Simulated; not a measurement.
# Co2Sn: a trial structure relaxed, part 2 of 4

The task: take a trial cell of Co2Sn to zero force and stress.

DFT PBE, scalar-relativistic, plane waves, PAW. The steps go on from the part before.

## (3) Rough relaxation on the coarse mesh

Input file input.yaml:

```yaml
crystal:
  lattice:
    - [4.01124173, 0.0, 0.0]
    - [-2.00562087, 3.47383724, 0.0]
    - [0.0, 0.0, 7.93572956]
  atoms:
    - { symbol: Co, position: [0.5, 0.0, 0.5], spin: 3.0 }
    - { symbol: Co, position: [0.0, 0.5, 0.5], spin: 3.0 }
    - { symbol: Co, position: [0.5, 0.5, 0.5], spin: 3.0 }
    - { symbol: Co, position: [0.0, 0.0, 0.5], spin: 3.0 }
    - { symbol: Sn, position: [0.0, 0.0, 0.18189258] }
    - { symbol: Sn, position: [0.0, 0.0, 0.81810742] }
basis:
  ecutwfc: 420
kpoints:
  mp_grid: { grid: [6, 6, 2] }
hamiltonian:
  xc: pbe
scf:
  occupations: { method: gaussian, width: 0.1 }
  lower_state_search: "off"
output:
  forces: true
  stress: true
  eigenvalues: true
  populations: true
magnetization:
  spin_polarized: true
relax:
  adjacent_minimum: "off"
  f_tol: 0.04
  max_steps: 70
  cell: { stress_tol: 0.4 }
```

Started as:

```
$ dft run input.yaml --threads 1 --pin off --max-ram 2560MiB --backend cpu --events-out ev --progress --plain --runs-dir out
```

What it wrote:

```text
Warning: RAYON_NUM_THREADS=1 ignored (pool sized by the plan → 1); use --threads N
Engine: dft, aarch64-unknown-linux-gnu
Pseudopotentials: kind: paw
Pseudopotential: Co, paw, valence charge 17, recommended cutoff 420 eV (normal), Co.paw
Pseudopotential: Sn, paw, valence charge 14, recommended cutoff 420 eV (normal), Sn.paw
Functional definition: PBE
  parameter kappa = 0.804
  parameter beta = 0.06672455060314922
  exchange = pbe_x(kappa = kappa, mu = beta*pi^2/3)
  correlation = pbe_c(beta = beta)
Crystal: 6 atoms, lattice volume = 110.580 Å³
Basis set: ecut = 420 eV, 2163 PW (Γ), exchange–correlation on 54×54×108 points (8 copies of the dense FFT grid, shifted against one another)
Bands: 65, of which v1, the nominal top of the filled ones, is band 48 counted from 1 (47 counted from 0)
Symmetry: 24 space group operations
Space group: P6/mmm (ITA 191), of the structure as read, at distance tolerance 4.8e-5 Å
Magnetic group: BNS 191.233 (UNI 1463), of the structure as read, at distance tolerance 4.8e-5 Å
k-points: 14 of 72
Non-local potential: Co, projectors of the file, l = 0: 3, l = 1: 2, l = 2: 3, l = 3: 1
Non-local potential: Sn, projectors of the file, l = 0: 2, l = 1: 2, l = 2: 2, l = 3: 2
PAW form: soft (Blöchl's): semilocal exchange-correlation on the pseudo side does not see the compensation charge
PAW one-centre angular grid: Co, 590 points (default); XC on 64 Gauss nodes
PAW one-centre angular grid: Sn, 590 points (default); XC on 64 Gauss nodes
Initial density: superposition of atomic densities (chi_scale 0.1, normalization cell)
Starting moments: Σ|m| = 12 μB on 4 of 6 sites
Initial wavefunctions: pseudopotential atomic-orbital guess
Functional: x = pbe(κ = 0.804, μ = 0.2195149727645171), c = pbe(β = 0.06672455060314922)
SCF iter   1: F=—  HF=-32553.273027 eV  |F-HF|=—  |Δ(HF+E_count)|=         —  Δρ=2.81e-1 (↑7.12e-2 ↓2.81e-1)  dr2=1.44e2  dr2_m=2.97e1  M=2.959 μB ∫|m|=3.830 μB  β_m=0.30  ethr=3.10e-3  ⟨swp⟩=7.1  Hψ=7739  notcnv=0  defer=23
preconditioner: auto → Kerker (q_TF=auto, 2.665 Å⁻¹)  [metal: Δε(μ)=0.062 eV  Ē_g=15.191 eV  σ=0.100 eV  W_gap=0.32  n_scr=36 (ndim 8)  ℏωp=28.2 eV  f_vac=0.084  D(μ)=3.73/eV (n_scr^D=36)]
spin=Collinear: Kerker preconditioning applied to the charge; magnetization (m = ρ↑ − ρ↓) channel mixes plain (no charge-response kernel on spin).
SCF iter   2: F=—  HF=-32545.042470 eV  |F-HF|=—  |Δ(HF+E_count)|=    8.23e0  Δρ=1.34e-1 (↑1.33e-1 ↓1.34e-1)  dr2=3.85e1  dr2_m=1.70e1  M=5.063 μB ∫|m|=5.465 μB  β_m=0.30  ethr=3.10e-3  ⟨swp⟩=3.0  Hψ=3944  notcnv=0  defer=232
Mixer restart at iter 2: flushing history
spin-set hold released at iteration 2 (the charge has settled, or the pull on large starting moments outlasts its swing): the magnetisation degrees of freedom join the quasi-Newton model from the next iteration; the mixer history was flushed
SCF iter   3: F=—  HF=-32543.989749 eV  |F-HF|=—  |Δ(HF+E_count)|=    1.05e0  Δρ=1.13e-1 (↑9.84e-2 ↓1.13e-1)  dr2=3.05e1  dr2_m=1.06e1  M=4.476 μB ∫|m|=5.007 μB  β_m=0.60  ethr=3.10e-3  ⟨swp⟩=2.1  Hψ=2356  notcnv=0  defer=224
SCF iter   4: F=—  HF=-32548.556073 eV  |F-HF|=—  |Δ(HF+E_count)|=    4.57e0  Δρ=1.81e-1 (↑1.81e-1 ↓1.75e-1)  dr2=1.09e2  dr2_m=1.57e0  M=2.734 μB ∫|m|=2.959 μB  β_m=0.35  ethr=3.10e-3  ⟨swp⟩=4.1  Hψ=4330  notcnv=0  defer=222  recentre
SCF iter   5: F=—  HF=-32541.641094 eV  |F-HF|=—  |Δ(HF+E_count)|=    6.91e0  Δρ=3.85e-2 (↑3.85e-2 ↓2.04e-2)  dr2=2.18e0  dr2_m=1.28e-1  M=3.382 μB ∫|m|=3.755 μB  β_m=0.47  ethr=3.10e-3  ⟨swp⟩=3.1  Hψ=3902  notcnv=0  defer=226
SCF iter   6: F=—  HF=-32541.557035 eV  |F-HF|=—  |Δ(HF+E_count)|=   8.41e-2  Δρ=2.09e-2 (↑1.47e-2 ↓2.09e-2)  dr2=9.64e-1  dr2_m=6.51e-2  M=3.160 μB ∫|m|=3.490 μB  β_m=0.60  ethr=2.27e-3  ⟨swp⟩=2.1  Hψ=2821  notcnv=0  defer=221
SCF iter   7: F=—  HF=-32541.554527 eV  |F-HF|=—  |Δ(HF+E_count)|=   2.51e-3  Δρ=8.10e-3 (↑8.10e-3 ↓6.70e-3)  dr2=2.11e-1  dr2_m=5.34e-3  M=3.378 μB ∫|m|=3.660 μB  β_m=0.71  ethr=1.00e-3  ⟨swp⟩=2.0  Hψ=1925  notcnv=0  defer=222
SCF iter   8: F=—  HF=-32541.531846 eV  |F-HF|=—  |Δ(HF+E_count)|=   2.27e-2  Δρ=4.72e-3 (↑4.72e-3 ↓2.21e-3)  dr2=1.18e-1  dr2_m=2.58e-3  M=3.476 μB ∫|m|=3.723 μB  β_m=0.75  ethr=2.19e-4  ⟨swp⟩=2.0  Hψ=2408  notcnv=0  defer=221
SCF iter   9: F=—  HF=-32541.539612 eV  |F-HF|=—  |Δ(HF+E_count)|=   7.77e-3  Δρ=6.74e-3 (↑6.74e-3 ↓5.23e-3)  dr2=2.22e-1  dr2_m=1.07e-3  M=3.520 μB ∫|m|=3.768 μB  β_m=0.62  ethr=1.23e-4  ⟨swp⟩=1.1  Hψ=1819  notcnv=0  defer=220
SCF iter  10: F=—  HF=-32541.524062 eV  |F-HF|=—  |Δ(HF+E_count)|=   1.55e-2  Δρ=1.61e-3 (↑1.59e-3 ↓1.61e-3)  dr2=3.00e-2  dr2_m=1.41e-4  M=3.542 μB ∫|m|=3.804 μB  β_m=0.58  ethr=1.23e-4  ⟨swp⟩=2.0  Hψ=1902  notcnv=0  defer=220
SCF iter  11: F=—  HF=-32541.522040 eV  |F-HF|=—  |Δ(HF+E_count)|=   2.02e-3  Δρ=6.85e-4 (↑6.85e-4 ↓5.26e-4)  dr2=3.08e-3  dr2_m=9.57e-5  M=3.545 μB ∫|m|=3.816 μB  β_m=0.76  ethr=3.12e-5  ⟨swp⟩=1.2  Hψ=1607  notcnv=0  defer=220
SCF iter  12: F=—  HF=-32541.522101 eV  |F-HF|=—  |Δ(HF+E_count)|=   6.04e-5  Δρ=3.93e-4 (↑1.65e-4 ↓3.93e-4)  dr2=2.33e-4  dr2_m=3.10e-5  M=3.542 μB ∫|m|=3.820 μB  β_m=0.86  ethr=3.20e-6  ⟨swp⟩=1.8  Hψ=1752  notcnv=0  defer=220
SCF iter  13: F=—  HF=-32541.522104 eV  |F-HF|=—  |Δ(HF+E_count)|=   3.19e-6  Δρ=1.45e-4 (↑6.13e-5 ↓1.45e-4)  dr2=4.13e-5  dr2_m=3.14e-6  M=3.544 μB ∫|m|=3.824 μB  β_m=0.93  ethr=2.43e-7  ⟨swp⟩=1.5  Hψ=1739  notcnv=0  defer=220
SCF iter  14: F=—  HF=-32541.522101 eV  |F-HF|=—  |Δ(HF+E_count)|=   3.15e-6  Δρ=9.11e-5 (↑5.57e-5 ↓9.11e-5)  dr2=1.89e-5  dr2_m=4.18e-7  M=3.544 μB ∫|m|=3.825 μB  β_m=0.94  ethr=4.30e-8  ⟨swp⟩=2.0  Hψ=1992  notcnv=0  defer=220
SCF iter  15: F=—  HF=-32541.522102 eV  |F-HF|=—  |Δ(HF+E_count)|=   1.22e-6  Δρ=1.24e-4 (↑7.73e-5 ↓1.24e-4)  dr2=3.29e-5  dr2_m=6.33e-7  M=3.544 μB ∫|m|=3.824 μB  β_m=0.66  ethr=1.97e-8  ⟨swp⟩=2.0  Hψ=2127  notcnv=0  defer=220
SCF iter  16: F=—  HF=-32541.522100 eV  |F-HF|=—  |Δ(HF+E_count)|=   1.99e-6  Δρ=2.84e-5 (↑1.95e-5 ↓2.84e-5)  dr2=1.98e-6  dr2_m=4.03e-8  M=3.544 μB ∫|m|=3.824 μB  β_m=0.83  ethr=1.97e-8  ⟨swp⟩=1.8  Hψ=1714  notcnv=0  defer=220
SCF iter  17: F=—  HF=-32541.522100 eV  |F-HF|=—  |Δ(HF+E_count)|=   2.14e-8  Δρ=1.43e-5 (↑1.25e-5 ↓1.43e-5)  dr2=7.04e-7  dr2_m=1.38e-9  M=3.544 μB ∫|m|=3.824 μB  β_m=0.75  ethr=2.06e-9  ⟨swp⟩=1.1  Hψ=1601  notcnv=0  defer=220
SCF iter  18: F=-32541.522100 eV  HF=-32541.522100 eV  |F-HF|=6.51e-8  |Δ(HF+E_count)|=   3.92e-8  Δρ=5.77e-6 (↑3.56e-6 ↓5.77e-6)  dr2=7.41e-8  dr2_m=2.20e-9  M=3.544 μB ∫|m|=3.824 μB  ethr=1.04e-10  ⟨swp⟩=11.0  Hψ=9529  notcnv=0
SCF 1 converged in 18 iterations: F = -32541.522100 eV  dr2 = 7.41e-8
relax step   1: F+E_penalty+E_count = -32541.52209988 eV  Δ(F+E_penalty+E_count) = +0.000e0 eV  max|allowed force component| = 9.452e-1 eV/Å  Δτ_max = 0.0000 Å  P = +50.905 GPa  Ω = 110.580 Å³  (18 SCF iters, dr2 threshold 1.00e-7 eV, accepted)
[... from here on, the SCF cycles and remarks between the steps are left out ...]
relax step   2: F+E_penalty+E_count = -32545.34531964 eV  Δ(F+E_penalty+E_count) = -3.823e0 eV  max|allowed force component| = 9.860e-1 eV/Å  Δτ_max = 0.0347 Å  P = +26.126 GPa  Ω = 122.615 Å³  energy of the carried Pulay correction = -9.922e-3 eV  (15 SCF iters, dr2 threshold 6.00e-7 eV, accepted)
relax step   3: F+E_penalty+E_count = -32547.39045402 eV  Δ(F+E_penalty+E_count) = -2.045e0 eV  max|allowed force component| = 2.237e-1 eV/Å  Δτ_max = 0.0871 Å  P = +11.454 GPa  Ω = 134.055 Å³  energy of the carried Pulay correction = -1.845e-2 eV  (17 SCF iters, dr2 threshold 6.00e-7 eV, accepted)
relax step   4: F+E_penalty+E_count = -32547.92657613 eV  Δ(F+E_penalty+E_count) = -5.361e-1 eV  max|allowed force component| = 1.608e-1 eV/Å  Δτ_max = 0.0002 Å  P = +1.792 GPa  Ω = 142.079 Å³  energy of the carried Pulay correction = -2.398e-2 eV  (16 SCF iters, dr2 threshold 6.00e-7 eV, accepted)
relax step   5: F+E_penalty+E_count = -32547.88260547 eV  Δ(F+E_penalty+E_count) = +4.397e-2 eV  max|allowed force component| = 3.137e-1 eV/Å  Δτ_max = 0.1208 Å  P = -1.014 GPa  Ω = 150.006 Å³  energy of the carried Pulay correction = -2.912e-2 eV  (15 SCF iters, dr2 threshold 6.00e-7 eV, rejected (line search))
relax step   6: F+E_penalty+E_count = -32547.94444460 eV  Δ(F+E_penalty+E_count) = -1.787e-2 eV  max|allowed force component| = 5.883e-2 eV/Å  Δτ_max = 0.0470 Å  P = -0.083 GPa  Ω = 145.973 Å³  energy of the carried Pulay correction = -2.654e-2 eV  (18 SCF iters, accepted)
relax step   7: F+E_penalty+E_count = -32547.94682617 eV  Δ(F+E_penalty+E_count) = -2.382e-3 eV  max|allowed force component| = 2.031e-2 eV/Å  Δτ_max = 0.0161 Å  P = -0.006 GPa  Ω = 145.231 Å³  energy of the carried Pulay correction = -2.606e-2 eV  (10 SCF iters, dr2 threshold 4.84e-7 eV, accepted)
relax step   8: F+E_penalty+E_count = -32548.33011292 eV  Δ(F+E_penalty+E_count) = -3.833e-1 eV  max|allowed force component| = 3.989e-2 eV/Å  Δτ_max = 0.0000 Å  P = +4.421 GPa  Ω = 145.231 Å³  stress off target by 5.85e0 GPa  SCF on the basis re-selected at this cell (its energy is not comparable with the rows above)  (15 SCF iters)
relax step   9: F+E_penalty+E_count = -32548.45304925 eV  Δ(F+E_penalty+E_count) = -1.229e-1 eV  max|allowed force component| = 3.586e-1 eV/Å  Δτ_max = 0.0083 Å  P = +0.685 GPa  Ω = 153.871 Å³  energy of the carried Pulay correction = -5.820e-3 eV  (18 SCF iters, dr2 threshold 6.00e-7 eV, accepted)
relax step  10: F+E_penalty+E_count = -32548.47719865 eV  Δ(F+E_penalty+E_count) = -2.415e-2 eV  max|allowed force component| = 2.185e-1 eV/Å  Δτ_max = 0.0152 Å  P = +0.024 GPa  Ω = 156.014 Å³  energy of the carried Pulay correction = -8.006e-3 eV  (16 SCF iters, dr2 threshold 6.00e-7 eV, accepted)
relax step  11: F+E_penalty+E_count = -32548.48375966 eV  Δ(F+E_penalty+E_count) = -6.561e-3 eV  max|allowed force component| = 1.595e-2 eV/Å  Δτ_max = 0.0151 Å  P = -0.056 GPa  Ω = 156.766 Å³  energy of the carried Pulay correction = -8.779e-3 eV  (14 SCF iters, dr2 threshold 6.00e-7 eV, accepted)
relax step  12: F+E_penalty+E_count = -32548.49100266 eV  Δ(F+E_penalty+E_count) = -7.243e-3 eV  max|allowed force component| = 1.733e-2 eV/Å  Δτ_max = 0.0000 Å  P = -0.072 GPa  Ω = 156.766 Å³  stress off target by 1.16e-1 GPa  SCF on the basis re-selected at this cell (its energy is not comparable with the rows above)  (14 SCF iters)
basis re-selected at this cell: Δ(F+E_penalty+E_count) = -7.243e-3 eV, ΔP = -0.016 GPa vs the last step (what re-selecting the basis moved, of the pressure what is left beyond the Pulay correction that the steps carried, after the strain that the cell walked since its last selection, with what the two solves' SCF thresholds leave and, on support functions, any second-order correction that the steps lacked; it is no measure of the basis error at this ecutwfc). The dense FFT grid was sized anew with the basis: this SCF ran on 32×32×60 points, the steps before it on 32×32×54, so part of this shift can come from that change (see relax.cell in the input reference). This SCF's stress stands 1.16e-1 GPa from its target on what of the cell is left free (relax.cell.stress_tol is 4.00e-1 GPa) and its largest allowed force component is 1.73e-2 eV/Å (relax.f_tol is 4.00e-2 eV/Å): within both
SCF converged after 14 iterations
Magnetization: 5.7581 μB (50.8790 up, 45.1210 down)
Absolute magnetization: 6.6274 μB (∫|ρ↑−ρ↓|, with the PAW one-centre terms)
Spin contamination: 0.2222 ħ² per cell (⟨S²⟩ above its minimum at these occupations)
Per-site moments (μB) at R_I (Å): [(1.6693548924915254, 0.9730813533975052), (1.6693548924915278, 0.9730813533975055), (1.669354892491527, 0.9730813533975052), (1.0503969763786294, 0.9730813533975052), (-0.012056837615358239, 0.9863516003235236), (-0.01205683761535841, 0.9863516003235239)]
Free energy (F): -32548.491003 eV
Harris-Foulkes:  -32548.491003 eV  (|F-HF|=4.26e-9)
Internal energy: -32548.452126 eV  (E = F + TS)
E sigma→0 (E₀):  -32548.471564 eV
Entropy (-TS):   -0.038876 eV (-6.479 meV/atom)
Fermi energy:    7.441193 eV
--- Per-component energies (eV) ---
  E_band       = -1984.994283
  E_kinetic    = 2183.535562
  E_local      = -29394.110235  (includes V_loc(G=0)·N_el)
  E_nonlocal   = 1758.359614
  E_hartree    = 13571.926673
  E_xc         = -1396.125117
  E_vxc        = -1005.281485  (∫ρ·V_xc dr)
  E_paw        = -14336.113885  (= ΣΔE_a)
  E_vpaw       = -2671.347467  (= ΣTr[D̂ρ^β])
  E_aug_tail   = 0.000282  (compensation charges beyond the density's cutoff)
  E_ewald      = -4935.925020
  E_smearing   = -0.038876  (= −TS)
  E_closure    = 0.000000  (closes the sum)
  Σ components = -32548.491003   (vs F -32548.491003, Δ=0.00e0)
--- Forces (eV/Å), atoms counted from 1 ---
  atom   1  Co    -0.00000000     0.00000000     0.00000000
  atom   2  Co     0.00000000     0.00000000     0.00000000
  atom   3  Co     0.00000000    -0.00000000     0.00000000
  atom   4  Co    -0.00000000     0.00000000     0.00000000
  atom   5  Sn    -0.00000000    -0.00000000     0.01733436
  atom   6  Sn     0.00000000     0.00000000    -0.01733436
  max |Σ_I F_I| component: 5.47e-29 eV/Å
--- Stress (GPa, compression-positive) ---
       -0.050224      -0.000000      -0.000000
       -0.000000      -0.050224       0.000000
       -0.000000       0.000000      -0.116421
  P = ⅓ Tr σ = -0.0723 GPa (-0.723 kbar)
--- Band table (eV; the first three rows and the last of 28) ---
  k-point 0 ↑: bands = ["-88.5219", "-88.4664", "-88.4664", "-88.1046", "-51.9861", "-51.9861", "-51.9818", "-51.7650", "-51.6780", "-51.6319", "-51.6319", "-51.6208", "-51.6208", "-51.4443", "-51.3178", "-51.3178", "-14.0828", "-14.0828", "-14.0803", "-14.0803", "-14.0364", "-13.9808", "-13.9808", "-13.9597", "-13.9597", "-13.9415", "-1.0395", "0.7260", "1.7190", "2.8291", "2.9065", "2.9065", "3.5477", "3.5477", "3.8919", "4.2930", "5.1100", "5.1100", "5.7221", "5.7379", "5.9649", "5.9649", "6.2688", "6.2688", "6.3095", "6.3095", "7.3219", "7.4849", "7.4849", "7.6795", "7.6795", "8.3686", "9.7038", "10.2288", "10.2288", "10.4654", "11.0967", "11.0967", "11.6054", "12.1472", "13.6099", "13.6099", "14.1857", "14.1857", "14.5765"]
[... 3 lines left out ...]
--- Relaxed structure (10 steps of the walk, 9 accepted, 2 SCFs on fresh bases) ---
  F+E_penalty+E_count = -32548.49100266 eV   max|allowed force component| = 1.733e-2 eV/Å   (the final SCF, on the basis selected at the relaxed cell)
  cell:  # Å, volume = 156.7658 Å³
    - [4.717970198290935, 3.3953590830298097e-9, -1.0733864280332982e-26]
    - [-2.358985102085935, 4.085882044320176, -1.2916839157083572e-17]
    - [1.69824763813816e-33, -2.950758348697124e-17, 8.132241634375019]
  atoms:
    - { symbol: Co, position: [0.5, -8.007729360014424e-27, 0.5] }
    - { symbol: Co, position: [5.731661105556374e-17, 0.5, 0.5] }
    - { symbol: Co, position: [0.5, 0.49999999999999994, 0.5] }
    - { symbol: Co, position: [-3.851859888774472e-34, 7.703719777548943e-34, 0.5] }
    - { symbol: Sn, position: [-5.0879693315208555e-19, -1.0175938650357432e-18, 0.20596601746113027] }
    - { symbol: Sn, position: [5.087969331520855e-19, 1.0175938650357434e-18, 0.7940339825388698] }
--- Löwdin populations: 6 sites ---
  site symbol       q [e]    m [muB]
     0     Co     16.7160     1.6718
     1     Co     16.7160     1.6718
     2     Co     16.7160     1.6718
     3     Co     16.8430     1.0547
     4     Sn     14.1039    -0.0707
     5     Sn     14.1039    -0.0707
  spilling = 0.008344 (of n_electrons = 96.000000)
```

Run time: 5.1 min. Hardware: 1 thread of Arm Neoverse V1, shared host; peak memory 0.57 GiB.

Relaxation path:

| step | E - E(step 1) (eV/cell) | largest force component (eV/Å) | pressure (GPa) | volume (Å³) |
| --- | --- | --- | --- | --- |
| 1 | 0.0000 | 0.9452 | 50.90 | 110.58 |
| 2 | -3.8232 | 0.9860 | 26.13 | 122.62 |
| 3 | -5.8684 | 0.2237 | 11.45 | 134.06 |
| 4 | -6.4045 | 0.1608 | 1.79 | 142.08 |
| 5 | -6.3605 | 0.3137 | -1.01 | 150.01 |
| 6 | -6.4223 | 0.0588 | -0.08 | 145.97 |
| 7 | -6.4247 | 0.0203 | -0.01 | 145.23 |
| 8 | -6.8080 | 0.0399 | 4.42 | 145.23 |
| 9 | -6.9309 | 0.3586 | 0.68 | 153.87 |
| 10 | -6.9551 | 0.2185 | 0.02 | 156.01 |
| 11 | -6.9617 | 0.0159 | -0.06 | 156.77 |
| 12 | -6.9689 | 0.0173 | -0.07 | 156.77 |

Step 1 is the start. Steps 8, 12 each repeat the geometry before them on a plane-wave basis chosen anew, so the energy can jump there without any move. Step 5 was tried and not accepted.

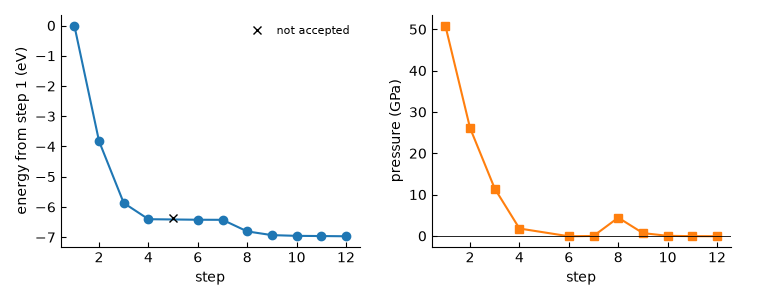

Energy and pressure along the relaxation.

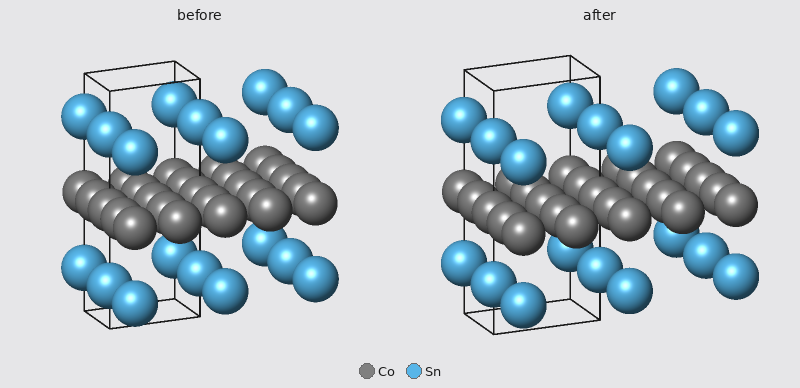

The structure before (left) and after (right) the relaxation, drawn at the same scale.

|  | before | after | change |
| --- | --- | --- | --- |
| a (Å) | 4.011 | 4.718 | +17.6 % |
| b (Å) | 4.011 | 4.718 | +17.6 % |
| c (Å) | 7.936 | 8.132 | +2.5 % |
| volume (Å³/atom) | 18.43 | 26.13 | +41.8 % |
| shortest distance (Å) | 2.006 | 2.359 | +17.6 % |
| space group (0.01 Å) | P6/mmm | P6/mmm | same |

Forces and stress were held to the start's 24 operations: a distortion of lower symmetry was not tested.

By site:

```
atom  moment in the atom's sphere (μB)  Löwdin electrons
 Co1                              1.67             16.72
 Co2                              1.67             16.72
 Co3                              1.67             16.72
 Co4                              1.05             16.84
 Sn5                             -0.01             14.10
 Sn6                             -0.01             14.10
```

The Löwdin counts miss 0.80 of the 96 electrons, which the atomic orbitals do not span, so they are no charges.

[end of part 2 of 4]
